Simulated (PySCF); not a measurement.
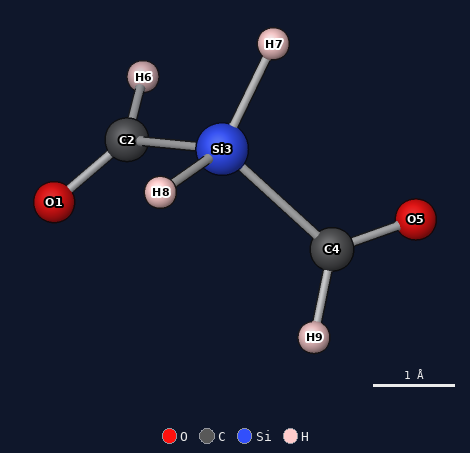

Figure 1. The input geometry (ball-and-stick view, seen at a tilt; atoms are numbered from 1 in the order of the input). Bond lengths as drawn: C–H 1.13 Å, C–O 1.20 Å, C–Si 1.94 Å and H–Si 1.49 Å.

**Core-level calculation, with input and output: C₂H₄O₂Si**

The run: core-level calculation of C₂H₄O₂Si. Method and program: delta-SCF UKS HF, pcX-2 on the ionised atom, pcseg-1 elsewhere, spin-free X2C (PySCF 2.14.0).

The run did not end well. Figures and captions count atoms from 1; the log counts them from 0 in places.

**Input file**
```
{"job": {"kind": "xps", "xc": "HF"}, "charge": 0, "multiplicity": 1}
O     -1.951164    -1.052633     0.875264
C     -1.480620    -0.540511    -0.108291
Si    -0.059945     0.769847     0.026968
C      1.563713    -0.284606     0.061265
O      2.201317    -0.496827    -0.937605
H     -1.831132    -0.849081    -1.132355
H     -0.031010     1.658731    -1.168251
H     -0.231572     1.516621     1.305193
H      1.878835    -0.736170     1.043308
```

The first line tells a small driver script what to run in PySCF; the rest is the geometry in Å.

Launch command:
```bash
OMP_NUM_THREADS=1 python <driver script> task.json out
```

**The program's output**
```
ground state, core basis on atom 0 (O), 125 functions
  cycle   1  E = -517.08218945  |g| = 9.63e-01
  cycle   2  E = -517.17900609  |g| = 8.65e-01
  cycle   3  E = -517.31357737  |g| = 7.61e-02
  cycle   4  E = -517.31706863  |g| = 3.16e-02
  cycle   5  E = -517.31770202  |g| = 1.31e-02
  cycle   6  E = -517.31783538  |g| = 5.27e-03
  cycle   7  E = -517.31784758  |g| = 2.24e-03
  cycle   8  E = -517.31784948  |g| = 6.16e-04
  cycle   9  E = -517.31784976  |g| = 1.51e-04
  E(ground) = -517.31784976 Eh
hole in O 1s of atom 0
  cycle   1  E = -496.71596682  |g| = 2.19e+00
[... 445 cycles left out ...]
  cycle  71  E = -513.41160603  |g| = 8.67e-04
  cycle  72  E = -513.41160802  |g| = 8.72e-04
  cycle  73  E = -513.41161524  |g| = 9.52e-04
  cycle  74  E = -513.41162219  |g| = 9.86e-04
  cycle  75  E = -513.41159637  |g| = 9.25e-04
  cycle  76  E = -513.41160457  |g| = 9.54e-04
  cycle  77  E = -513.41159463  |g| = 9.18e-04
  cycle  78  E = -513.41158836  |g| = 1.06e-03
  cycle  79  E = -513.41152887  |g| = 1.78e-03
  cycle  80  E = -513.41157120  |g| = 1.14e-03
  E(ion) = -513.41157120 Eh   <S^2> = 0.7995   hole on atom = 1.002   binding energy = 107.334 eV
  2p3/2 = 107.133 eV   2p1/2 = 107.727 eV
```

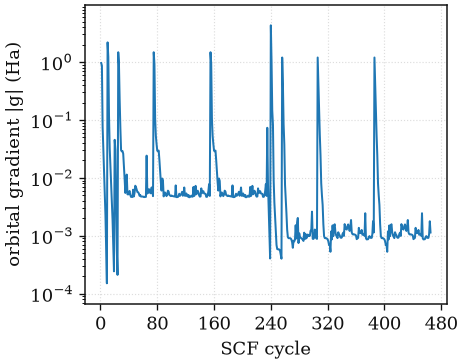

Figure 2. Convergence of the self-consistent field: orbital gradient |g| against the SCF cycle. All cycles printed in the log are drawn one after another.

**Outcome**

```json
{"quantity": "outcome", "value": "not converged"}
{"quantity": "hardware", "value": "1 CPU thread, shared host"}
{"quantity": "wall time", "value": "76 s"}
{"quantity": "peak memory", "value": "0.52 GiB"}
```

**What went wrong**

The run did not converge. At least one of its steps failed, so the values that rest on that step are not results. The core-hole state is spin-contaminated. Checks after the run noted: C1s on atom 1: valence filled by overlap, may be an excited ion; C1s on atom 1: not converged or hole moved; Si2p on atom 2: valence filled by overlap, may be an excited ion; Si2p on atom 2: not converged or hole moved.

Hardware used: one thread of Arm Neoverse V2. The machine was shared with other jobs.
